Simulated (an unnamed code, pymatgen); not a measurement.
**An unknown phase: cell and symmetry from its lines**

Radiation: Cu Kα (mean) X-rays, λ = 1.54184 Å. One phase. Its formula is Li2ScBr4.

The pattern is calculated, not measured: kinematic powder X-ray diffraction, neutral independent atoms without anomalous dispersion, Lorentz-polarisation factor of an unpolarised beam without monochromator (pymatgen; isotropic B of 0.35 Å² (Br), 0.4 Å² (Sc) and 0.43 Å² (Li)). In this Laue class inequivalent planes fall at the same angle; a line is named by one strong member, which may differ between radiations. Listed are lines of intensity 1 or more between 10° and 65°.

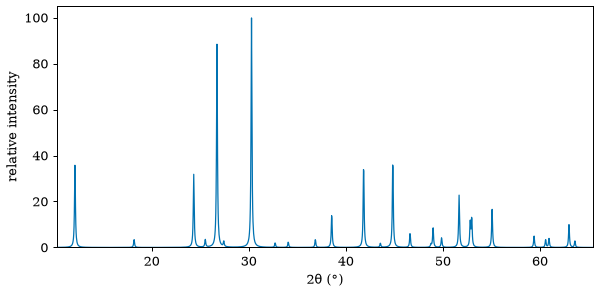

```
2θ (°)      I
12.099   36.0
18.191    3.5
24.335   31.8
25.524    3.3
26.728   88.4
27.427    2.3
30.284  100.0
32.720    2.0
34.069    2.3
36.862    3.5
38.548   14.2
41.835   36.1
43.556    1.8
44.841   38.2
46.618    6.2
48.769    1.3
48.988    8.8
49.865    4.2
51.668   22.7
52.816   11.2
52.971   12.4
55.068   16.7
59.393    5.0
60.583    3.4
60.928    3.9
62.991    9.9
63.597    2.8
```

Find the lattice, the cell and the symmetry.

The lines index on hexagonal axes, where 1/d² = 4(h² + hk + k²)/(3a²) + l²/c². Least squares over the listed lines gives 4/(3a²) = 0.081587 and 1/c² = 0.000519 Å⁻².

| 2θ (°) | 1/d² obs | hkl | 1/d² calc |
| --- | --- | --- | --- |
| 12.099 | 0.01869 | 006 | 0.01869 |
| 18.191 | 0.04205 | 009 | 0.04205 |
| 24.335 | 0.07475 | 0 0 12 | 0.07475 |
| 25.524 | 0.08211 | 101 | 0.08211 |
| 26.728 | 0.08989 | 104 | 0.08989 |
| 27.427 | 0.09456 | 015 | 0.09456 |
| 30.284 | 0.11481 | 018 | 0.11481 |
| 32.720 | 0.13350 | 1 0 10 | 0.13350 |
| 34.069 | 0.14440 | 0 1 11 | 0.14440 |
| 36.862 | 0.16819 | 0 0 18 | 0.16819 |
| 38.548 | 0.18333 | 0 1 14 | 0.18333 |
| 41.835 | 0.21447 | 1 0 16 | 0.21448 |
| 43.556 | 0.23161 | 0 1 17 | 0.23161 |
| 44.841 | 0.24476 | 110 | 0.24476 |
| 46.618 | 0.26345 | 116 | 0.26345 |
| 48.769 | 0.28680 | 119 | 0.28681 |
| 48.988 | 0.28922 | 0 1 20 | 0.28923 |
| 49.865 | 0.29901 | 0 0 24 | 0.29900 |

(The table shows the first 18 lines; the rest index alike.) Cell: a = 4.0426 Å, c = 43.8907 Å; volume 621.2 Å³.

All indices obey -h+k+l=3n, so the lattice is rhombohedrally centred (R). The space group sets no further condition on zones or rows. Absences alone leave R3, R-3, R32, R3m and R-3m; intensities must choose among them.

In the model, 3 formula units of Li2ScBr4 fill the cell, 29.6 Å³ a site, density 3.04 g/cm³.

The pattern was computed from this structure, Li2ScBr4, R-3m (no. 166):

```csv
site,atom,x,y,z
6c,Br,0,0,0.8707
6c,Br,2/3,1/3,0.7020
3a,Sc,0,0,0
6c,Li,0,0,0.8107
```

A made-up structure: cell and coordinates come from a PBE relaxation of a made-up starting structure.

Measured cost of the runs behind these results (Li2ScBr4), all on 4 threads of Intel Xeon 6975P-C (Granite Rapids), shared host:

| program | run | level | atoms | k-mesh | cutoff | wall time |
| --- | --- | --- | --- | --- | --- | --- |
| pymatgen | X-ray powder pattern | – | – | – | – | 1.3 s |
| unnamed code | cell relaxation | PBE | 7 | 7×7×7 | 420 eV | 31 s |

[Logs are printed without paths, hosts, clocks, repeated set-up lines and the standing remarks that a program may print on its own settings, such as how far it seeks lower states.]

[A formula made up here can match a known compound.]
